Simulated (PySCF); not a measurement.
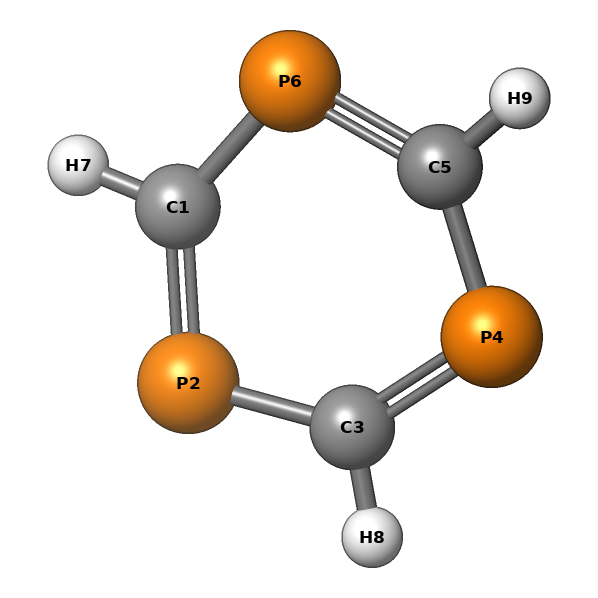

The geometry was computed by an optimisation with GFN2-xTB. No frequency run is at hand to confirm it as a minimum. Method: B3LYP/pcJ-1 indirect spin-spin coupling, non-relativistic, gas phase (PySCF 2.14.0). Isotopes: 13C, 1H, 31P.

Give the spin–spin coupling constants of these pairs, with the number of bonds between them: C1/P2, C1/H7, C1/P6, C3/P4, C1/C5, P2/P6, P6/H7, C3/H9, C5/H8, C5/H7.

```csv
pair,bonds apart,J (Hz)
"C1, P2",1,−90.9
"C1, H7",1,161.6
"C1, P6",1,−91.0
"C3, P4",1,−90.9
"C1, C5",2,−3.5
"P2, P6",2,16.9
"P6, H7",2,38.9
"C3, H9",3,10.6
"C5, H8",3,10.6
"C5, H7",3,10.6
```

The geometry is semi-empirical. Around P such bond lengths and angles can be off by a tenth of an ångström or more and by several degrees, and values that hang on the shape move with them.

Cost: the B3LYP/pcJ-1 indirect spin-spin coupling run behind this (9 atoms in its input) took 47 s of wall time on one thread of Intel Xeon Platinum 8488C, with a peak memory of 0.89 GiB. The host was shared with other jobs.
